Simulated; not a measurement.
# Dielectric response of MgF2 (110) films

Aim: the electronic and static ε of rutile MgF2 (110) from films of several thicknesses in a field.

Method: plane-wave DFT, PBEsol, built-in PAW.

### Step 1. The structure

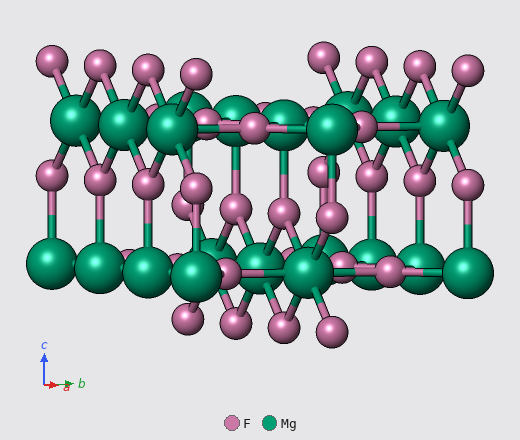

Start, viewed from the side, with the c axis up; fluorine pink, magnesium teal. 3×1×1 cells are drawn. Some periodic images of atoms are drawn too.

The cell holds 12 atoms: 8 F and 4 Mg. Cell: a = 3.052 Å, b = 6.541 Å, c = 23.847 Å, α = 90.0°, β = 90.0°, γ = 90.0°. It derives from MgF2 (rutile MgF2). Vacuum lies along c.

Structure file:

```cif
data_structure
_symmetry_space_group_name_H-M 'P 1'
_symmetry_Int_Tables_number 1
_cell_length_a 3.0520
_cell_length_b 6.5407
_cell_length_c 23.8474
_cell_angle_alpha 90.000
_cell_angle_beta 90.000
_cell_angle_gamma 90.000
_cell_volume 476.05
loop_
_atom_site_label
_atom_site_type_symbol
_atom_site_fract_x
_atom_site_fract_y
_atom_site_fract_z
_atom_site_occupancy
F1 F 0.00000 0.50000 0.37740 1
Mg2 Mg 0.00000 0.00000 0.43143 1
Mg3 Mg 0.50000 0.50000 0.43143 1
F4 F 0.50000 0.80300 0.43143 1
F5 F 0.50000 0.19700 0.43143 1
F6 F 0.00000 0.50000 0.48546 1
F7 F 0.00000 0.00000 0.51454 1
Mg8 Mg 0.00000 0.50000 0.56857 1
Mg9 Mg 0.50000 0.00000 0.56857 1
F10 F 0.50000 0.30300 0.56857 1
F11 F 0.50000 0.69700 0.56857 1
F12 F 0.00000 0.00000 0.62260 1
```

### Step 2. Relaxation, 12 atoms, units 2

The structure is relaxed first, because levels and dipoles at a surface follow the positions of the outer atoms.

input.yaml reads:

```yaml
crystal:
  lattice:
    - [3.052, 0.0, 0.0]
    - [0.0, 6.54073773, 0.0]
    - [0.0, 0.0, 23.847419527]
  atoms:
    - { symbol: F, position: [0.0, 0.5, 0.3773993236] }
    - { symbol: Mg, position: [0.0, 0.0, 0.4314313891] }
    - { symbol: Mg, position: [0.5, 0.5, 0.4314313891] }
    - { symbol: F, position: [0.5, 0.803, 0.4314313891] }
    - { symbol: F, position: [0.5, 0.197, 0.4314313891] }
    - { symbol: F, position: [0.0, 0.5, 0.4854634545] }
    - { symbol: F, position: [0.0, 0.0, 0.5145365455] }
    - { symbol: Mg, position: [0.0, 0.5, 0.5685686109] }
    - { symbol: Mg, position: [0.5, 0.0, 0.5685686109] }
    - { symbol: F, position: [0.5, 0.303, 0.5685686109] }
    - { symbol: F, position: [0.5, 0.697, 0.5685686109] }
    - { symbol: F, position: [0.0, 0.0, 0.6226006764] }
kpoints:
  mp_grid: { grid: [8, 4, 1] }
hamiltonian:
  xc: pbesol
scf:
  occupations: { method: fixed }
  convergence: { dr2_threshold: 1.0e-09 }
efield:
  axis: 3
  dipole_correction: true
  ramp_position: 0.97
  ramp_width: 0.06
relax:
  f_tol: 0.003
  max_steps: 100
output:
  write_potential: true
  write_density: true
  volumetric_format: npy
```

Run with:

```console
dft run input.yaml --threads 4 --pin off --max-ram 16384MiB --backend cpu --events-out ev --progress --plain --runs-dir out
```

Numbers of over 12 decimals in the logs are rounded to 6 here.

What it wrote:

```text
Engine: dft, aarch64-unknown-linux-gnu
Pseudopotentials: kind: paw
Pseudopotential: F, paw, valence charge 7, recommended cutoff 420 eV (normal), F.paw
Pseudopotential: Mg, paw, valence charge 10, recommended cutoff 420 eV (normal), Mg.paw
Functional definition: PBEsol
  exchange = pbesol_x
  correlation = pbesol_c
Crystal: 12 atoms, lattice volume = 476.050 Å³
Basis set: ecut = 420 eV, 9229 PW (Γ), exchange–correlation on 48×90×320 points (8 copies of the dense FFT grid, shifted against one another)
Bands: 60, of which v1, the nominal top of the filled ones, is band 48 counted from 1 (47 counted from 0)
Symmetry: 4 space group operations
k-points: 15 of 32
Non-local potential: F, projectors of the file, l = 0: 2, l = 1: 2, l = 2: 1
Non-local potential: Mg, projectors of the file, l = 0: 3, l = 1: 2, l = 2: 1
PAW form: soft (Blöchl's): semilocal exchange-correlation on the pseudo side does not see the compensation charge
PAW frozen core: F, regenerated for the run's functional, and the local potential with it (the file was generated under x = pbe(κ = 0.804, μ = 0.219515), c = pbe(β = 0.066725))
PAW frozen core: Mg, regenerated for the run's functional, and the local potential with it (the file was generated under x = pbe(κ = 0.804, μ = 0.219515), c = pbe(β = 0.066725))
PAW one-centre angular grid: F, 110 points (default); XC on 64 Gauss nodes
PAW one-centre angular grid: Mg, 110 points (default); XC on 64 Gauss nodes
Initial density: superposition of atomic densities (neutral atoms: chi_scale 0, normalization atom), corrected by the library's trained network
Initial wavefunctions: pseudopotential atomic-orbital guess
Functional: x = pbesol(κ = 0.804, μ = 0.123457), c = pbesol(β = 0.046)
SCF iter   1: F=—  HF=-14069.692634 eV  |F-HF|=—  |Δ(HF+E_count)|=         —  Δρ=7.80e-3  dr2=2.05e-1  ethr=1.77e-3  p=0.000 e·Å  D=6.02e-14 V/Å  ΔV_dip=-0.00 eV  dr2_dipole=1.76e-9  V_vac-E_F(+/−)=7.84/7.84 eV  ⟨swp⟩=6.1  Hψ=3321  notcnv=0  defer=150
efield: sawtooth ramp at fractional position 0.9700 (set: `efield.ramp_position`, or a place that a band, a saddle search or an elastic batch's reference lends), width 0.0600; the density the first Hamiltonian is built on has a dipole p = 0.000 e·Å; the dipole correction subtracts the counter field D = 6.02e-14 V/Å, which shifts the + side's vacuum level by -0.00 eV against the − side's; the planar-averaged density in the ramp window peaks in size at 3.3e-6 e/Å³
preconditioner: auto → Resta (q_TF=auto, 2.089 Å⁻¹)  ε∞=1.7  [insulator: Δε(μ)=4.657 eV  Ē_g=16.812 eV  n_scr=64 (ndim 8)  ℏωp=13.6 eV  f_vac=0.701  ε∞_Penn≈1.7  vacuum switching on, ρ_ref=2.0e-2 e/Å³]
SCF iter   2: F=—  HF=-14069.639670 eV  |F-HF|=—  |Δ(HF+E_count)|=   5.30e-2  Δρ=2.85e-3  dr2=1.91e-2  ethr=2.13e-4  p=-0.000 e·Å  D=-1.12e-5 V/Å  ΔV_dip=0.00 eV  dr2_dipole=1.07e-9  V_vac-E_F(+/−)=8.28/8.28 eV  ⟨swp⟩=2.6  Hψ=1489  notcnv=0  defer=150
density mixer auto → msr1: gapped (density of states about μ 0.00 of a free-electron gas's, 64 screened modes)
SCF iter   3: F=—  HF=-14069.635075 eV  |F-HF|=—  |Δ(HF+E_count)|=   4.59e-3  Δρ=4.92e-4  dr2=1.94e-3  ethr=1.99e-5  p=-0.000 e·Å  D=-4.34e-6 V/Å  ΔV_dip=0.00 eV  dr2_dipole=5.51e-11  V_vac-E_F(+/−)=8.19/8.19 eV  ⟨swp⟩=3.0  Hψ=1265  notcnv=0  defer=150
SCF iter   4: F=—  HF=-14069.635277 eV  |F-HF|=—  |Δ(HF+E_count)|=   2.02e-4  Δρ=3.30e-4  dr2=2.95e-4  ethr=2.02e-6  p=-0.000 e·Å  D=-9.55e-7 V/Å  ΔV_dip=0.00 eV  dr2_dipole=2.23e-11  V_vac-E_F(+/−)=8.24/8.24 eV  ⟨swp⟩=3.3  Hψ=1576  notcnv=0  defer=150
SCF iter   5: F=—  HF=-14069.635296 eV  |F-HF|=—  |Δ(HF+E_count)|=   1.90e-5  Δρ=8.32e-5  dr2=1.55e-5  ethr=3.08e-7  p=0.000 e·Å  D=6.60e-7 V/Å  ΔV_dip=-0.00 eV  dr2_dipole=8.76e-12  V_vac-E_F(+/−)=8.24/8.24 eV  ⟨swp⟩=2.0  Hψ=1235  notcnv=0  defer=150
SCF iter   6: F=—  HF=-14069.635301 eV  |F-HF|=—  |Δ(HF+E_count)|=   5.47e-6  Δρ=2.35e-5  dr2=1.33e-6  ethr=1.61e-8  p=-0.000 e·Å  D=-7.11e-7 V/Å  ΔV_dip=0.00 eV  dr2_dipole=3.61e-12  V_vac-E_F(+/−)=8.24/8.24 eV  ⟨swp⟩=2.7  Hψ=1600  notcnv=0  defer=149
SCF iter   7: F=—  HF=-14069.635303 eV  |F-HF|=—  |Δ(HF+E_count)|=   1.97e-6  Δρ=3.73e-6  dr2=3.36e-8  ethr=1.39e-9  p=0.000 e·Å  D=3.37e-7 V/Å  ΔV_dip=-0.00 eV  dr2_dipole=3.52e-12  V_vac-E_F(+/−)=8.24/8.24 eV  ⟨swp⟩=2.0  Hψ=1379  notcnv=0  defer=149
SCF iter   8: F=—  HF=-14069.635303 eV  |F-HF|=—  |Δ(HF+E_count)|=   1.58e-8  Δρ=1.04e-6  dr2=2.94e-9  ethr=3.50e-11  p=-0.000 e·Å  D=-4.05e-7 V/Å  ΔV_dip=0.00 eV  dr2_dipole=2.80e-12  V_vac-E_F(+/−)=8.24/8.24 eV  ⟨swp⟩=2.1  Hψ=1484  notcnv=0  defer=149
SCF iter   9: F=-14069.635303 eV  HF=-14069.635303 eV  |F-HF|=5.51e-10  |Δ(HF+E_count)|=   1.32e-9  Δρ=5.43e-7  dr2=8.08e-10  ethr=1.04e-12  p=0.000 e·Å  D=1.90e-7 V/Å  ΔV_dip=-0.00 eV  dr2_dipole=1.24e-12  V_vac-E_F(+/−)=8.24/8.24 eV  ⟨swp⟩=8.8  Hψ=5266  notcnv=0
SCF 1 converged in 9 iterations: F = -14069.635303 eV  dr2 = 8.08e-10
  greatest PAW one-centre occupation: 1.000 electrons in one spin orbital (limit 2), on the Mg atom at site 8 (counted from 0), in its partial waves of l = 0
relax step   1: F+E_penalty+E_count = -14069.63530336 eV  Δ(F+E_penalty+E_count) = +0.000e0 eV  max|allowed force component| = 1.438e0 eV/Å  Δτ_max = 0.0000 Å  (9 SCF iters, accepted)
Initial density: handed on by an earlier stage of this run
Initial wavefunctions: those handed on with the density
iter 1 solved again at ethr=8.95e-5 eV; its pass at ethr=3.10e-3 eV (dr2=8.59e-2 eV) is discarded
SCF iter   1: F=—  HF=-14069.959452 eV  |F-HF|=—  |Δ(HF+E_count)|=         —  Δρ=3.54e-3  dr2=8.81e-2  ethr=8.95e-5  p=0.000 e·Å  D=1.90e-7 V/Å  ΔV_dip=-0.00 eV  dr2_dipole=1.64e-15  V_vac-E_F(+/−)=8.34/8.34 eV  ⟨swp⟩=1.5  Hψ=2920  notcnv=0  defer=150
efield: sawtooth ramp at fractional position 0.9700 (set: `efield.ramp_position`, or a place that a band, a saddle search or an elastic batch's reference lends), width 0.0600; the density the first Hamiltonian is built on has a dipole p = 0.000 e·Å; the dipole correction subtracts the counter field D = 1.90e-7 V/Å, which shifts the + side's vacuum level by -0.00 eV against the − side's; the planar-averaged density in the ramp window peaks in size at 3.7e-7 e/Å³
preconditioner: auto → Resta (q_TF=auto, 2.089 Å⁻¹)  ε∞=1.6  [insulator: Δε(μ)=5.370 eV  Ē_g=16.962 eV  n_scr=64 (ndim 8)  ℏωp=13.6 eV  f_vac=0.701  ε∞_Penn≈1.6  vacuum switching on, ρ_ref=2.1e-2 e/Å³]
[...]
relax step   3: F+E_penalty+E_count = -14070.24132846 eV  Δ(F+E_penalty+E_count) = -2.983e-1 eV  max|allowed force component| = 3.432e-1 eV/Å  Δτ_max = 0.1988 Å  (9 SCF iters, accepted)
[...]
relax step   4: F+E_penalty+E_count = -14070.26152882 eV  Δ(F+E_penalty+E_count) = -2.020e-2 eV  max|allowed force component| = 2.720e-2 eV/Å  Δτ_max = 0.0536 Å  (8 SCF iters, accepted)
[...]
relax step   5: F+E_penalty+E_count = -14070.26209129 eV  Δ(F+E_penalty+E_count) = -5.625e-4 eV  max|allowed force component| = 1.449e-2 eV/Å  Δτ_max = 0.0101 Å  (7 SCF iters, accepted)
SCF iter   1: F=—  HF=-14070.262133 eV  |F-HF|=—  |Δ(HF+E_count)|=         —  Δρ=7.55e-5  dr2=3.20e-5  ethr=2.73e-7  p=-0.000 e·Å  D=-8.93e-9 V/Å  ΔV_dip=0.00 eV  dr2_dipole=6.78e-18  V_vac-E_F(+/−)=9.15/9.15 eV  ⟨swp⟩=2.0  Hψ=1590  notcnv=0  defer=150
efield: sawtooth ramp at fractional position 0.9700 (set: `efield.ramp_position`, or a place that a band, a saddle search or an elastic batch's reference lends), width 0.0600; the density the first Hamiltonian is built on has a dipole p = -0.000 e·Å; the dipole correction subtracts the counter field D = -8.93e-9 V/Å, which shifts the + side's vacuum level by +0.00 eV against the − side's; the planar-averaged density in the ramp window peaks in size at 6.1e-7 e/Å³
preconditioner: auto → Resta (q_TF=auto, 2.089 Å⁻¹)  ε∞=1.6  [insulator: Δε(μ)=6.065 eV  Ē_g=17.141 eV  n_scr=64 (ndim 8)  ℏωp=13.6 eV  f_vac=0.696  ε∞_Penn≈1.6  vacuum switching on, ρ_ref=2.1e-2 e/Å³]
SCF iter   2: F=—  HF=-14070.262123 eV  |F-HF|=—  |Δ(HF+E_count)|=   1.00e-5  Δρ=4.07e-5  dr2=7.16e-6  ethr=3.33e-8  p=-0.000 e·Å  D=-5.58e-9 V/Å  ΔV_dip=0.00 eV  dr2_dipole=2.87e-15  V_vac-E_F(+/−)=9.15/9.15 eV  ⟨swp⟩=2.2  Hψ=1339  notcnv=0  defer=124  κ⁻¹=1.0e0(r=1)
density mixer auto → broyden: gapped, where msr1 would fit the directions that read negative (density of states about μ 0.00 of a free-electron gas's, 64 screened modes)
SCF iter   3: F=—  HF=-14070.262124 eV  |F-HF|=—  |Δ(HF+E_count)|=   8.74e-7  Δρ=1.32e-5  dr2=4.20e-7  ethr=7.46e-9  p=-0.000 e·Å  D=-2.96e-8 V/Å  ΔV_dip=0.00 eV  dr2_dipole=5.48e-15  V_vac-E_F(+/−)=9.15/9.15 eV  ⟨swp⟩=2.0  Hψ=1215  notcnv=0  defer=104  κ⁻¹=1.3e-1(r=2)
SCF iter   4: F=—  HF=-14070.262124 eV  |F-HF|=—  |Δ(HF+E_count)|=   2.05e-8  Δρ=5.52e-6  dr2=6.96e-8  ethr=4.38e-10  p=-0.000 e·Å  D=-5.22e-8 V/Å  ΔV_dip=0.00 eV  dr2_dipole=2.17e-16  V_vac-E_F(+/−)=9.15/9.15 eV  ⟨swp⟩=2.0  Hψ=1237  notcnv=0  defer=109  κ⁻¹=7.3e-3(r=3)
SCF iter   5: F=—  HF=-14070.262124 eV  |F-HF|=—  |Δ(HF+E_count)|=   2.35e-8  Δρ=9.62e-7  dr2=1.36e-9  ethr=7.25e-11  p=-0.000 e·Å  D=-5.07e-8 V/Å  ΔV_dip=0.00 eV  dr2_dipole=3.05e-14  V_vac-E_F(+/−)=9.15/9.15 eV  ⟨swp⟩=2.0  Hψ=1224  notcnv=0  defer=110  κ⁻¹=2.3e-4(r=4)
SCF iter   6: F=-14070.262124 eV  HF=-14070.262124 eV  |F-HF|=1.27e-10  |Δ(HF+E_count)|=   1.27e-9  Δρ=3.78e-7  dr2=2.55e-10  ethr=1.04e-12  p=0.000 e·Å  D=5.85e-9 V/Å  ΔV_dip=-0.00 eV  dr2_dipole=1.79e-15  V_vac-E_F(+/−)=9.15/9.15 eV  ⟨swp⟩=8.0  Hψ=4911  notcnv=0
SCF 6 converged in 6 iterations: F = -14070.262124 eV  dr2 = 2.55e-10
relax step   6: F+E_penalty+E_count = -14070.26212388 eV  Δ(F+E_penalty+E_count) = -3.259e-5 eV  max|allowed force component| = 4.046e-4 eV/Å  Δτ_max = 0.0020 Å  (6 SCF iters, accepted)
NSCF: frozen V_eff on 15 k-points
the band table was solved once a step of the walk had ended and its energy, with any forces and stress, was formed, with the checks that follow a solve (5701 applications of the Hamiltonian). They found nothing against the state; the energy, forces and stress were not computed again (output.eigenvalues in the input reference)
WARN: The output density's exchange-correlation potential varies sharply where the density is thin. Do not read a vacuum level from v_tot or v_xc, or from such a field of the output density. On a cell that repeats whose density bears no net charge and no dipole along the vacuum's axis use v_es (v_loc + v_h of the components); under efield.dipole_correction with no amplitude use v_es + v_field, which holds any externa [...]
SCF converged after 6 iterations
Stability not checked: this state was not tested for a lower state beside it, because the mixer in use, unlike msr1, does not test its closes by its own steps (another_mixer; see scf.mixing.algorithm and scf.lower_state_search)
Free energy (F): -14070.262124 eV
Harris-Foulkes:  -14070.262124 eV  (|F-HF|=1.27e-10)
Internal energy: -14070.262124 eV  (E = F + TS)
E sigma→0 (E₀):  -14070.262124 eV
Fermi energy:    -5.777736 eV
Dipole field:    D = 0.000000 V/Å  (p = 0.000000 e·Å, saw-weighted, corrected)
Work function:   Φ+ = 9.1484 eV   Φ− = 9.1484 eV
Levels:          The Fermi level and band energies are counted from a zero that moves with the ramp; work functions are not
--- Per-component energies (eV) ---
  E_band       = -2453.085560
  E_kinetic    = 1965.037890
  E_local      = -98690.198502  (includes V_loc(G=0)·N_el)
  E_nonlocal   = 973.066070
  E_hartree    = 47449.124596
  E_xc         = -748.021448
  E_vxc        = -965.578686  (∫ρ·V_xc dr)
  E_paw        = -2675.105155  (= ΣΔE_a)
  E_vpaw       = -633.677738  (= ΣTr[D̂ρ^β])
  E_aug_tail   = 0.016356  (compensation charges beyond the density's cutoff)
  E_efield     = 0.000000  (sawtooth field / dipole correction)
  E_vefield    = -0.000000  (∫n·V_field dr)
  E_ewald      = 37655.243079
  E_core_change = 0.574990  (= ΣΔE_core)
  E_smearing   = -0.000000  (= −TS)
  E_closure    = 0.000000  (closes the sum)
  Σ components = -14070.262124   (vs F -14070.262124, Δ=0.00e0)
--- Forces (eV/Å), atoms counted from 1 ---
  atom   1  F      0.00000000    -0.00000000    -0.00040452
  atom   2  Mg    -0.00000000    -0.00000000     0.00040347
  atom   3  Mg    -0.00000000    -0.00000000     0.00038685
  atom   4  F     -0.00000000    -0.00032657    -0.00019018
  atom   5  F      0.00000000     0.00032657    -0.00019018
  atom   6  F      0.00000000    -0.00000000    -0.00016503
  atom   7  F     -0.00000000     0.00000000     0.00016533
  atom   8  Mg     0.00000000     0.00000000    -0.00040379
  atom   9  Mg     0.00000000     0.00000000    -0.00038707
  atom  10  F     -0.00000000    -0.00032666     0.00019034
  atom  11  F      0.00000000     0.00032666     0.00019034
  atom  12  F     -0.00000000     0.00000000     0.00040457
  max |Σ_I F_I| component: 1.23e-7 eV/Å
--- Band table (eV; the first three rows and the last of 15) ---
  k-point 0: bands = [... 44 lower, -6.1444, -6.0628, -5.8497, -5.8162, 0.2905, 1.3011, 2.8161, 3.4771, ... 8 higher]
  k-point 1: bands = [... 44 lower, -6.1320, -6.0647, -5.8791, -5.8546, 0.6253, 1.4872, 2.9392, 3.0561, ... 8 higher]
  k-point 2: bands = [... 44 lower, -6.0912, -6.0912, -5.9009, -5.9009, 1.3935, 1.3935, 2.6007, 2.6007, ... 8 higher]
  k-point 14: bands = [... 44 lower, -5.9458, -5.9458, -5.7989, -5.7989, 4.4978, 4.4978, 5.4500, 5.4500, ... 8 higher]
--- Relaxed structure (6 steps of the walk, 6 accepted, 0 SCFs on fresh bases) ---
  F+E_penalty+E_count = -14070.26212388 eV   max|allowed force component| = 4.046e-4 eV/Å
  atoms:
    - { symbol: F, position: [2.4627219036065492e-18, 0.5, 0.371722] }
    - { symbol: Mg, position: [-3.955620844942096e-18, 1.1016229721194781e-19, 0.440551] }
    - { symbol: Mg, position: [0.500000, 0.5, 0.418558] }
    - { symbol: F, position: [0.500000, 0.811294, 0.427979] }
    - { symbol: F, position: [0.500000, 0.188706, 0.427979] }
    - { symbol: F, position: [2.707210205975011e-18, 0.5, 0.479222] }
    - { symbol: F, position: [-2.7072099591022523e-18, 1.1016229721194875e-19, 0.520778] }
    - { symbol: Mg, position: [3.955620452952862e-18, 0.5, 0.559449] }
    - { symbol: Mg, position: [0.500000, 1.1016229721195e-19, 0.581442] }
    - { symbol: F, position: [0.500000, 0.311294, 0.572021] }
    - { symbol: F, position: [0.500000, 0.688706, 0.572021] }
    - { symbol: F, position: [-2.4627223246453083e-18, 1.1016229721194875e-19, 0.628278] }
```

Elapsed: 46 s, on 4 threads of Arm Neoverse V1, shared host; peak memory 0.97 GiB; 3 min of CPU time.

The steps of the relaxation:

| step | energy less that of the first step (eV) | largest force component (eV/Å) |
| --- | --- | --- |
| 1 | 0.0000 | 1.4380 |
| 2 | -0.3077 | 1.3327 |
| 3 | -0.6060 | 0.3432 |
| 4 | -0.6262 | 0.0272 |
| 5 | -0.6268 | 0.0145 |
| 6 | -0.6268 | 0.0004 |

Forces are held to the 4 operations that the run works with; a distortion that breaks them can't arise in this run.

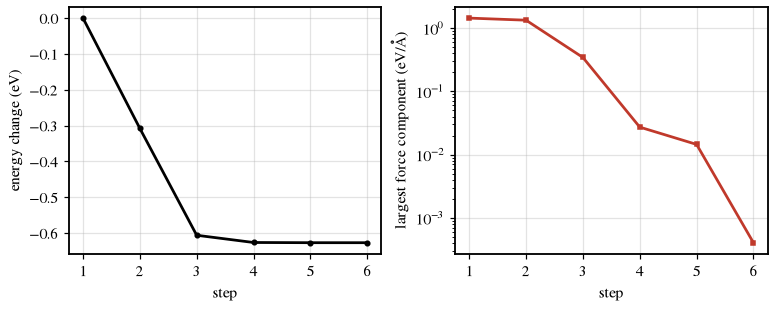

Energy and largest force along the relaxation.

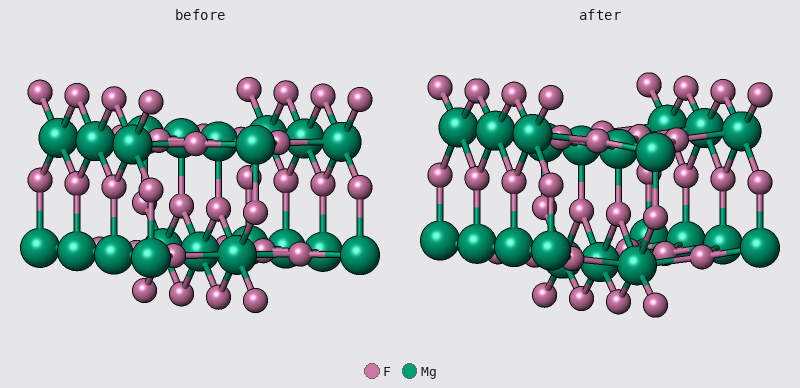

The structure before and after the relaxation, drawn at the same scale.

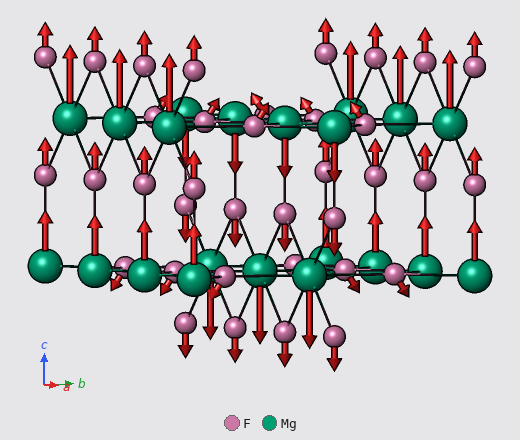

Displacements in the relaxation, exaggerated; the longest in the cell stands for 0.31 Å. 3×1×1 cells are drawn. Some periodic images of atoms are drawn too.

The atoms that moved most (Å):

| atom | dx | dy | dz | length |
| --- | --- | --- | --- | --- |
| Mg9 | 0.000 | 0.000 | 0.307 | 0.307 |
| Mg3 | 0.000 | 0.000 | -0.307 | 0.307 |
| Mg2 | 0.000 | 0.000 | 0.217 | 0.217 |
| Mg8 | 0.000 | 0.000 | -0.217 | 0.217 |
| F6 | 0.000 | 0.000 | -0.149 | 0.149 |
| F7 | 0.000 | 0.000 | 0.149 | 0.149 |
| F12 | 0.000 | 0.000 | 0.135 | 0.135 |
| F1 | 0.000 | 0.000 | -0.135 | 0.135 |

Numbers from this step:

* gap on the k-mesh: 6.068 eV
* dipole along the normal: 1.12e-7 e·Å
* ionisation energy, upper face: 9.148 eV
* electron affinity, upper face: 3.080 eV

Running mean over 3.27 Å of the planar mean; the ramp of the sawtooth is left out. Table of electron's electrostatic potential energy less the highest filled level by z:

| z (Å) | electron's electrostatic potential energy less the highest filled level (eV) |
| --- | --- |
| 3 | 9.15 |
| 4 | 9.15 |
| 5 | 9.15 |
| 6 | 9.14 |
| 7 | 8.79 |
| 8 | 7.02 |
| 9 | 2.16 |
| 10 | -0.192 |
| 11 | -0.461 |
| 12 | -0.176 |
| 13 | -0.420 |
| 14 | 0.00817 |
| 15 | 2.87 |
| 16 | 7.40 |
| 17 | 8.94 |
| 18 | 9.14 |
| 19 | 9.15 |
| 20 | 9.15 |

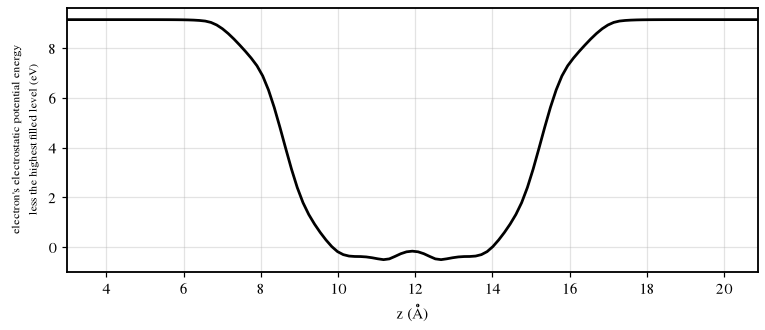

Electron's electrostatic potential energy less the highest filled level, plotted against z.

The relaxation took 6 steps and lowered the energy by 0.63 eV; the largest force on the free atoms ends at 4.0e-4 eV/Å.

The gap is 6.07 eV, with the valence edge 9.15 eV and the conduction edge 3.08 eV under the upper vacuum level.

(Part 1 of 5 ends here.)

[Logs are printed without paths, hosts, clocks, repeated set-up lines and the standing remarks that a program may print on its own settings, such as how far it seeks lower states.]

[Hosts, paths, dates, database ids (printed as entryN), source tags and the programs' standing remarks are cut or masked in the printed files.]

[Maps of the electrostatic potential energy from the program leave out the sawtooth potential of an applied field or a dipole correction, so their vacuum need not be flat; planar profiles and work functions include it.]
